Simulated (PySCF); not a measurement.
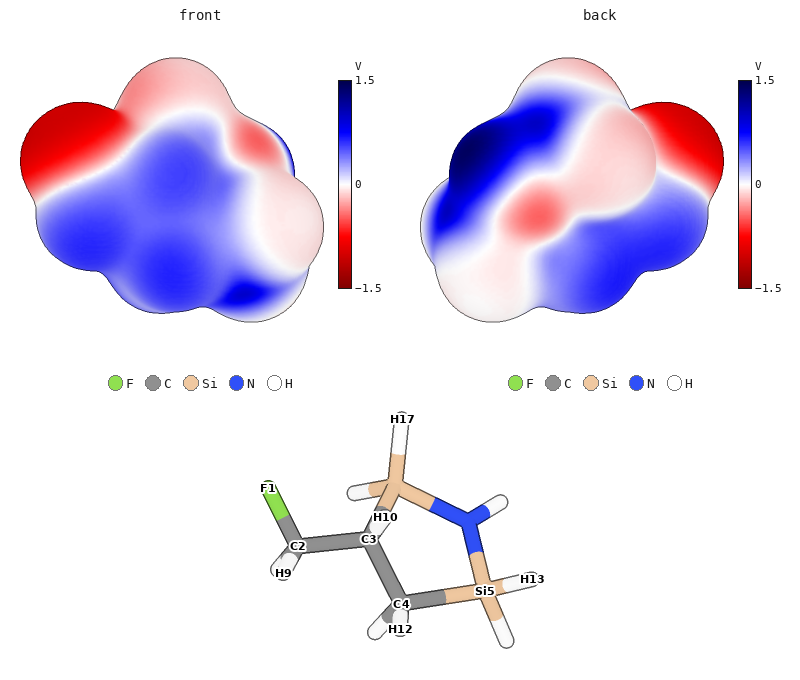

Figure 1: C$_{3}$H$_{10}$FNSi$_{2}$ (SMILES FC[C@H]1C[SiH2]N[SiH2]1). The electrostatic potential painted on the density surface at 0.001 e/bohr³, seen from the front and from behind; red is negative and blue positive. The bare structure is drawn below in the same view.

Geometry: GFN2-xTB.

All numbers below come from PBE0/def2-SVPD, SCF density, gas phase (PySCF 2.14.0).

Input file:

```
{"job": {"kind": "uv", "xc": "PBE0", "basis": "def2-SVPD", "nstates": 6, "ntriplets": 2}, "charge": 0, "multiplicity": 1}
F      2.724548     1.242412    -0.567244
C      2.124951     0.020470    -0.346119
C      0.622524     0.121909    -0.527945
C     -0.053502    -1.223360    -0.248002
Si    -1.907486    -0.917504     0.049478
N     -1.733598     0.689867     0.675143
Si    -0.185169     1.463499     0.566973
H      2.384992    -0.268619     0.677867
H      2.586594    -0.680886    -1.052049
H      0.437836     0.386975    -1.573832
H      0.383820    -1.656521     0.654112
H      0.142674    -1.929642    -1.055918
H     -2.697473    -0.935121    -1.187946
H     -2.491100    -1.809016     1.055411
H     -2.513860     1.172104     1.083888
H      0.452701     1.573414     1.883279
H     -0.285452     2.762050    -0.097006
```

Command:

```sh
OMP_NUM_THREADS=1 python probes_run.py task.json out
```

Describe the electrostatic potential map.

Answer. The most negative region (about −1.0 V) lies over F1, the most positive (about +1.3 V) over H15.

What dipole moment does the calculation give?

Answer. Its dipole moment is 1.83 D.

The TDDFT PBE0/def2-SVPD run behind this (17 atoms in its input) took 36 s on one thread of Arm Neoverse V2, with a peak memory of 0.89 GiB. The host was shared with other jobs, which can slow a run.
